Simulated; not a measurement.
Geometry relaxation, with input and output: CH6OZn

CH6OZn, computed with RKS B3LYP-D4/def2-SVP.

The input holds or restrains some coordinates.

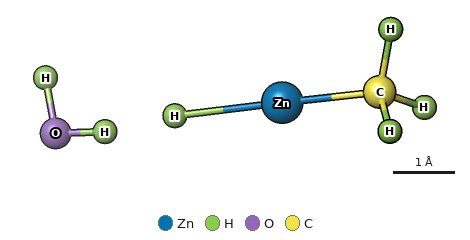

The starting structure (ball-and-stick view, seen at a tilt). Sticks mark near contacts. Bond lengths as drawn: C–H 1.10 Å, C–Zn 1.74 Å, H–O 0.88 to 0.97 Å and H–Zn 1.92 Å.

Summary

```json
{"quantity": "outcome", "value": "converged under the restraints of the input"}
{"quantity": "total energy", "value": "−51592.6074 eV"}
{"quantity": "mean-field energy", "value": "−51592.4569 eV"}
{"quantity": "largest force (length of the vector) at the end, held atoms and coordinates included", "value": "2.923 eV/Å"}
{"quantity": "hardware", "value": "1 thread of Arm Neoverse V2, 24 GiB of memory available, shared host"}
{"quantity": "wall time", "value": "18 s"}
{"quantity": "peak memory", "value": "0.15 GiB"}
```

Input
```yaml
crystal:
  periodic: [false, false, false]
  atoms:
    - { symbol: Zn, position_ang: [0.482744, 0.190051, 0.261789] }
    - { symbol: H, position_ang: [-1.896626, -0.773288, -1.610083] }
    - { symbol: O, position_ang: [-2.613614, -1.057244, -2.039937] }
    - { symbol: H, position_ang: [-0.994631, -0.406386, -0.807318] }
    - { symbol: C, position_ang: [1.831934, 0.736094, 1.214925] }
    - { symbol: H, position_ang: [-3.221973, -1.268746, -1.318383] }
    - { symbol: H, position_ang: [1.778449, 0.327788, 2.237587] }
    - { symbol: H, position_ang: [1.844278, 1.835968, 1.289275] }
    - { symbol: H, position_ang: [2.789342, 0.415863, 0.772047] }
basis:
  gaussian: { orbitals: def2-SVP }
hamiltonian:
  xc: { name: B3LYP }
  dispersion: d4
output:
  forces: true
relax:
  f_tol: 0.02
  max_steps: 50
  escape_saddle: false
  constraints: [{ distance: [1, 3] }, { distance: [0, 1] }]
scf:
  lower_state_search: "off"
```

Command:
```bash
dft run input.yaml --threads 1 --pin off --max-ram 2560MiB --backend cpu --events-out ev --progress --plain --runs-dir out
```

The program's output
```
The last accepted step is kept in [file] (removed where the run ends without a failure and the disk answers)
Engine: dft, aarch64-unknown-linux-gnu
Functional definition: B3LYP
  parameter a0 = 0.2
  parameter ax = 0.72
  parameter ac = 0.81
  exchange = (1 - a0 - ax)*slater_x + ax*b88_x + a0*exact_x
  correlation = (1 - ac)*vwn_rpa_c + ac*lyp_c
these checks for a lower state are left out or cut short: stability, starts, cluster_reference, orbital_swaps, neighbouring_geometries, increment
946 factors; integrals over basis functions are off by at most 3.8e-4 eV
mean field evaluation 1: about -51579.8822 eV, gradient 7.8e1 eV
mean field evaluation 2: about -51567.4225 eV, gradient 1.1e2 eV
mean field evaluation 4: about -51591.6271 eV, gradient 3.6e0 eV
mean field evaluation 8: about -51591.7002 eV, gradient 1.1e-1 eV
mean field evaluation 16: about -51591.7002 eV, gradient 6.0e-6 eV
mean field -51591.70021378 eV, -1895.9600127458 hartree, gradient 6.0e-6 eV, S^2 0.000000; 0 other end points of the search recorded, 0 dependent functions left out
the calculation of the forces begins
reference -51591.70046398 eV, -1895.9600219408 hartree; 25, 25 occupied and 64, 64 virtual orbitals, 946 factors
relax step   1: F+E_penalty+E_count = -51591.85532721 eV  Δ(F+E_penalty+E_count) = +0.000e0 eV  max|allowed force component| = 5.608e0 eV/Å  Δτ_max = 0.0000 Å  (14 SCF iters, accepted)
  distance H 1 - H 3 held at 1.262000 Å   reaction = -2.6615e0 eV/Å
  distance Zn 0 - H 1 held at 3.177000 Å   reaction = +7.5195e0 eV/Å
these checks for a lower state are left out or cut short: stability, starts, cluster_reference, orbital_swaps, neighbouring_geometries, increment
946 factors; integrals over basis functions are off by at most 3.8e-4 eV
mean field -51592.27629002 eV, -1895.9811831575 hartree, gradient 1.5e-6 eV, S^2 0.000000; 0 other end points of the search recorded, 0 dependent functions left out
the calculation of the forces begins
reference -51592.27654224 eV, -1895.9811924262 hartree; 25, 25 occupied and 64, 64 virtual orbitals, 946 factors
relax step   2: F+E_penalty+E_count = -51592.42917893 eV  Δ(F+E_penalty+E_count) = -5.739e-1 eV  max|allowed force component| = 1.752e0 eV/Å  Δτ_max = 0.1960 Å  (19 SCF iters, accepted)
  distance H 1 - H 3 held at 1.262000 Å   reaction = -3.4860e0 eV/Å
  distance Zn 0 - H 1 held at 3.177000 Å   reaction = +3.9439e0 eV/Å
these checks for a lower state are left out or cut short: stability, starts, cluster_reference, orbital_swaps, neighbouring_geometries, increment
946 factors; integrals over basis functions are off by at most 3.8e-4 eV
mean field -51592.42982023 eV, -1895.9868252886 hartree, gradient 1.2e-6 eV, S^2 0.000000; 0 other end points of the search recorded, 0 dependent functions left out
the calculation of the forces begins
reference -51592.43007336 eV, -1895.9868345907 hartree; 25, 25 occupied and 64, 64 virtual orbitals, 946 factors
relax step   3: F+E_penalty+E_count = -51592.58094640 eV  Δ(F+E_penalty+E_count) = -1.518e-1 eV  max|allowed force component| = 2.393e-1 eV/Å  Δτ_max = 0.2006 Å  (19 SCF iters, accepted)
  distance H 1 - H 3 held at 1.262000 Å   reaction = -3.0237e0 eV/Å
  distance Zn 0 - H 1 held at 3.177000 Å   reaction = +2.4637e0 eV/Å
these checks for a lower state are left out or cut short: stability, starts, cluster_reference, orbital_swaps, neighbouring_geometries, increment
946 factors; integrals over basis functions are off by at most 4.0e-4 eV
mean field evaluation 32: about -51592.3732 eV, gradient 4.3e0 eV
mean field -51592.45438631 eV, -1895.9877280754 hartree, gradient 1.7e-6 eV, S^2 0.000000; 0 other end points of the search recorded, 0 dependent functions left out
the calculation of the forces begins
reference -51592.45463969 eV, -1895.9877373869 hartree; 25, 25 occupied and 64, 64 virtual orbitals, 946 factors
relax step   4: F+E_penalty+E_count = -51592.60484995 eV  Δ(F+E_penalty+E_count) = -2.390e-2 eV  max|allowed force component| = 6.574e-2 eV/Å  Δτ_max = 0.1363 Å  (18 SCF iters, accepted)
  distance H 1 - H 3 held at 1.262000 Å   reaction = -2.8944e0 eV/Å
  distance Zn 0 - H 1 held at 3.177000 Å   reaction = +1.9742e0 eV/Å
these checks for a lower state are left out or cut short: stability, starts, cluster_reference, orbital_swaps, neighbouring_geometries, increment
946 factors; integrals over basis functions are off by at most 4.0e-4 eV
mean field -51592.45624729 eV, -1895.9877964650 hartree, gradient 2.1e-6 eV, S^2 0.000000; 0 other end points of the search recorded, 0 dependent functions left out
the calculation of the forces begins
reference -51592.45650071 eV, -1895.9878057780 hartree; 25, 25 occupied and 64, 64 virtual orbitals, 946 factors
relax step   5: F+E_penalty+E_count = -51592.60680588 eV  Δ(F+E_penalty+E_count) = -1.956e-3 eV  max|allowed force component| = 1.491e-2 eV/Å  Δτ_max = 0.0350 Å  (18 SCF iters, accepted)
  distance H 1 - H 3 held at 1.262000 Å   reaction = -2.9259e0 eV/Å
  distance Zn 0 - H 1 held at 3.177000 Å   reaction = +2.0674e0 eV/Å
these checks for a lower state are left out or cut short: stability, starts, cluster_reference, orbital_swaps, neighbouring_geometries, increment
946 factors; integrals over basis functions are off by at most 4.0e-4 eV
mean field -51592.45661417 eV, -1895.9878099476 hartree, gradient 2.1e-6 eV, S^2 0.000000; 0 other end points of the search recorded, 0 dependent functions left out
the calculation of the forces begins
reference -51592.45686780 eV, -1895.9878192682 hartree; 25, 25 occupied and 64, 64 virtual orbitals, 946 factors
relax step   6: F+E_penalty+E_count = -51592.60706734 eV  Δ(F+E_penalty+E_count) = -2.615e-4 eV  max|allowed force component| = 2.630e-2 eV/Å  Δτ_max = 0.0314 Å  (19 SCF iters, accepted)
  distance H 1 - H 3 held at 1.262000 Å   reaction = -2.9192e0 eV/Å
  distance Zn 0 - H 1 held at 3.177000 Å   reaction = +2.0567e0 eV/Å
these checks for a lower state are left out or cut short: stability, starts, cluster_reference, orbital_swaps, neighbouring_geometries, increment
946 factors; integrals over basis functions are off by at most 4.0e-4 eV
mean field -51592.45577745 eV, -1895.9877791987 hartree, gradient 2.1e-6 eV, S^2 0.000000; 0 other end points of the search recorded, 0 dependent functions left out
the calculation of the forces begins
reference -51592.45603111 eV, -1895.9877885206 hartree; 25, 25 occupied and 64, 64 virtual orbitals, 946 factors
relax step   7: F+E_penalty+E_count = -51592.60619761 eV  Δ(F+E_penalty+E_count) = +8.697e-4 eV  max|allowed force component| = 1.341e-1 eV/Å  Δτ_max = 0.0117 Å  (19 SCF iters, rejected (line search))
  distance H 1 - H 3 held at 1.262000 Å   reaction = -2.9269e0 eV/Å
  distance Zn 0 - H 1 held at 3.177000 Å   reaction = +2.0471e0 eV/Å
these checks for a lower state are left out or cut short: stability, starts, cluster_reference, orbital_swaps, neighbouring_geometries, increment
946 factors; integrals over basis functions are off by at most 4.0e-4 eV
mean field evaluation 64: about -51592.4567 eV, gradient 2.3e-6 eV
mean field -51592.45667436 eV, -1895.9878121595 hartree, gradient 2.3e-6 eV, S^2 0.000000; 0 other end points of the search recorded, 0 dependent functions left out
the calculation of the forces begins
reference -51592.45692800 eV, -1895.9878214808 hartree; 25, 25 occupied and 64, 64 virtual orbitals, 946 factors
relax step   8: F+E_penalty+E_count = -51592.60712294 eV  Δ(F+E_penalty+E_count) = -5.560e-5 eV  max|allowed force component| = 2.780e-4 eV/Å  Δτ_max = 0.0034 Å  (12 SCF iters, accepted)
  distance H 1 - H 3 held at 1.262000 Å   reaction = -2.9229e0 eV/Å
  distance Zn 0 - H 1 held at 3.177000 Å   reaction = +2.0580e0 eV/Å
```

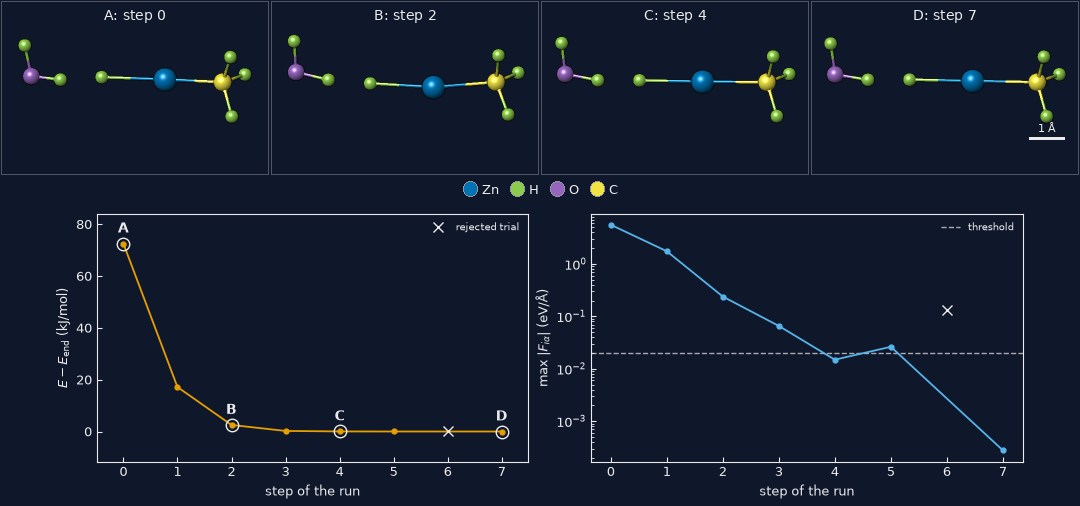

Frames of the restrained relaxation (ball-and-stick view, seen at a tilt) above the curves, on which the letters mark them (the first geometry is step 0 here and step 1 in the log).

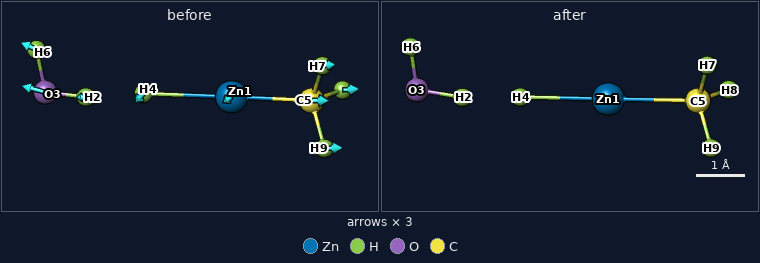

Before (left) and after (right) the restrained relaxation, at one scale (ball-and-stick view, seen at a tilt). The teal arrows give the displacements, magnified 3 times. Over 7 geometry steps the energy falls by 72.5 kJ/mol. The largest force component goes from 5.6 to 0.00028 eV/Å. The line search rejected the trial step at point 6 (counted from 0) and went back. O3 moves most after the best rigid fit: 0.19 Å. Largest moves by element: O 0.19 Å, H 0.15 Å, C 0.14 Å, Zn 0.09 Å. Among the contacts that change: Zn1–C5 1.740 → 1.953 Å, H2–O3 0.883 → 0.992 Å. (Atoms are counted from 1 in the order of the input.)

```
Total energy: -51592.60737659 eV, -1895.9933503643 hartree
Atom 0 at     0.452787     0.177957     0.176405 Å, force    -1.556308    -0.630202    -1.189796 eV/Å
Atom 1 at    -1.949837    -0.795150    -1.660383 Å, force    -0.627424    -0.256118    -0.538811 eV/Å
Atom 2 at    -2.775210    -1.123558    -2.102170 Å, force     0.000047     0.000070    -0.000078 eV/Å
Atom 3 at    -1.006996    -0.412413    -0.913920 Å, force     2.183732     0.886317     1.729028 eV/Å
Atom 4 at     1.936264     0.778394     1.295499 Å, force     0.000081     0.000065    -0.000029 eV/Å
Atom 5 at    -3.344299    -1.315746    -1.343706 Å, force    -0.000086    -0.000046    -0.000278 eV/Å
Atom 6 at     1.850485     0.355798     2.309226 Å, force     0.000185     0.000079    -0.000063 eV/Å
Atom 7 at     1.938825     1.877155     1.374691 Å, force     0.000021    -0.000189    -0.000034 eV/Å
Atom 8 at     2.897884     0.457663     0.864261 Å, force    -0.000249     0.000023     0.000061 eV/Å
Dipole moment:     0.451227     0.192808     0.656463 e Å
Checks for a lower state left out: stability, starts, cluster_reference, orbital_swaps, neighbouring_geometries, increment
```

Trajectory as extended XYZ (Å, eV, eV/Å), 8 frames, from step=1 to step=8
```
9
Properties=species:S:1:pos:R:3:forces:R:3 step=1 energy=-51591.85533
Zn    0.4827    0.1901    0.2618   -5.2127  -2.1089  -3.7868
H    -1.8966   -0.7733   -1.6101    4.7984   1.8873   2.4467
O    -2.6136   -1.0572   -2.0399   -5.6084  -2.2165  -3.1550
H    -0.9946   -0.4064   -0.8073    2.4798   1.0053   2.0229
C     1.8319    0.7361    1.2149    3.2849   1.3301   2.3560
H    -3.2220   -1.2687   -1.3184   -0.0390  -0.0173  -0.0955
H     1.7784    0.3278    2.2376    0.1192   0.0582   0.0610
H     1.8443    1.8360    1.2893    0.1025   0.0179   0.0739
H     2.7893    0.4159    0.7720    0.0751   0.0438   0.0767
9
Properties=species:S:1:pos:R:3:forces:R:3 step=2 energy=-51592.42918
Zn    0.4850    0.1910    0.2092   -3.2306  -1.3145  -2.7734
H    -1.9219   -0.7847   -1.6206    0.0603   0.0152  -0.1474
O    -2.7360   -1.1065   -2.0427   -0.8228  -0.3247  -0.3720
H    -0.9124   -0.3766   -0.9827    2.2097   0.9009   1.9023
C     1.8658    0.7500    1.2546    1.7524   0.7057   1.4040
H    -3.3044   -1.2987   -1.2833    0.0364   0.0137  -0.0202
H     1.7958    0.3366    2.2747    0.0190   0.0082   0.0166
H     1.8867    1.8487    1.3479   -0.0081   0.0088   0.0028
H     2.8412    0.4402    0.8428   -0.0162  -0.0132  -0.0126
9
Properties=species:S:1:pos:R:3:forces:R:3 step=3 energy=-51592.58095
Zn    0.5622    0.2146    0.0256   -2.0515  -0.8163  -1.2814
H    -1.9407   -0.7910   -1.6530   -0.4626  -0.1901  -0.4218
O    -2.7918   -1.1281   -2.0210   -0.1860  -0.0737  -0.0946
H    -0.9363   -0.3876   -1.0041    2.3250   0.9324   1.5360
C     1.9079    0.7675    1.2801    0.1389   0.0920   0.0060
H    -3.3012   -1.2956   -1.2166   -0.0367  -0.0132   0.0231
H     1.7071    0.2994    2.2505   -0.0036  -0.0568   0.1920
H     1.8900    1.8573    1.3986    0.0371   0.1609   0.0597
H     2.9027    0.4637    0.9398    0.2393  -0.0351  -0.0189
9
Properties=species:S:1:pos:R:3:forces:R:3 step=4 energy=-51592.60485
Zn    0.4733    0.1842    0.1242   -1.4871  -0.6020  -1.0933
H    -1.9472   -0.7948   -1.6859   -0.6947  -0.2797  -0.4771
O    -2.7960   -1.1305   -2.0754    0.0141   0.0038  -0.0505
H    -0.9911   -0.4078   -0.9588    2.2183   0.8983   1.6864
C     1.9321    0.7766    1.2930   -0.0244  -0.0093  -0.0096
H    -3.3281   -1.3079   -1.2871    0.0320   0.0125   0.0096
H     1.8112    0.3412    2.2986   -0.0107  -0.0018  -0.0183
H     1.9328    1.8743    1.3921   -0.0197  -0.0113  -0.0206
H     2.9129    0.4648    0.8992   -0.0277  -0.0105  -0.0266
9
Properties=species:S:1:pos:R:3:forces:R:3 step=5 energy=-51592.60681
Zn    0.4610    0.1806    0.1568   -1.5654  -0.6338  -1.1912
H    -1.9461   -0.7941   -1.6733   -0.6314  -0.2573  -0.5214
O    -2.7829   -1.1263   -2.0894   -0.0041  -0.0015  -0.0012
H    -0.9980   -0.4094   -0.9345    2.1959   0.8907   1.7175
C     1.9318    0.7766    1.2935    0.0142   0.0061   0.0149
H    -3.3301   -1.3094   -1.3127   -0.0028  -0.0013  -0.0081
H     1.8309    0.3483    2.3039    0.0045   0.0040  -0.0065
H     1.9326    1.8751    1.3799    0.0003  -0.0090  -0.0035
H     2.9005    0.4586    0.8757   -0.0113   0.0021  -0.0005
9
Properties=species:S:1:pos:R:3:forces:R:3 step=6 energy=-51592.60707
Zn    0.4521    0.1775    0.1759   -1.5468  -0.6273  -1.1933
H    -1.9501   -0.7952   -1.6617   -0.6178  -0.2521  -0.5413
O    -2.7762   -1.1236   -2.1019   -0.0187  -0.0062   0.0263
H    -1.0063   -0.4126   -0.9164    2.1826   0.8860   1.7321
C     1.9359    0.7782    1.2948    0.0138  -0.0015   0.0249
H    -3.3427   -1.3152   -1.3408    0.0077   0.0022  -0.0238
H     1.8493    0.3555    2.3093    0.0027   0.0080  -0.0241
H     1.9388    1.8773    1.3754   -0.0027  -0.0121  -0.0047
H     2.8992    0.4580    0.8653   -0.0209   0.0030   0.0039
9
Properties=species:S:1:pos:R:3:forces:R:3 step=7 energy=-51592.60620 accepted=F
Zn    0.4561    0.1791    0.1741   -1.5781  -0.6335  -1.1517
H    -1.9478   -0.7948   -1.6606   -0.6769  -0.2743  -0.5008
O    -2.7746   -1.1236   -2.0999    0.0589   0.0179  -0.1341
H    -1.0071   -0.4118   -0.9116    2.1918   0.8881   1.7165
C     1.9352    0.7794    1.3004   -0.0071  -0.0096  -0.0675
H    -3.3502   -1.3180   -1.3494   -0.0091  -0.0002   0.0966
H     1.8577    0.3556    2.3135   -0.0226   0.0089   0.0168
H     1.9390    1.8785    1.3722    0.0031  -0.0011   0.0249
H     2.8914    0.4557    0.8613    0.0400   0.0040  -0.0005
9
Properties=species:S:1:pos:R:3:forces:R:3 step=8 energy=-51592.60712
Zn    0.4528    0.1780    0.1764   -1.5563  -0.6302  -1.1898
H    -1.9498   -0.7952   -1.6604   -0.6274  -0.2561  -0.5388
O    -2.7752   -1.1236   -2.1022    0.0000   0.0001  -0.0001
H    -1.0070   -0.4124   -0.9139    2.1837   0.8863   1.7290
C     1.9363    0.7784    1.2955    0.0001   0.0001   0.0000
H    -3.3443   -1.3157   -1.3437   -0.0001   0.0000  -0.0003
H     1.8505    0.3558    2.3092    0.0002   0.0001  -0.0001
H     1.9388    1.8772    1.3747    0.0000  -0.0002   0.0000
H     2.8979    0.4577    0.8643   -0.0002   0.0000   0.0001
```
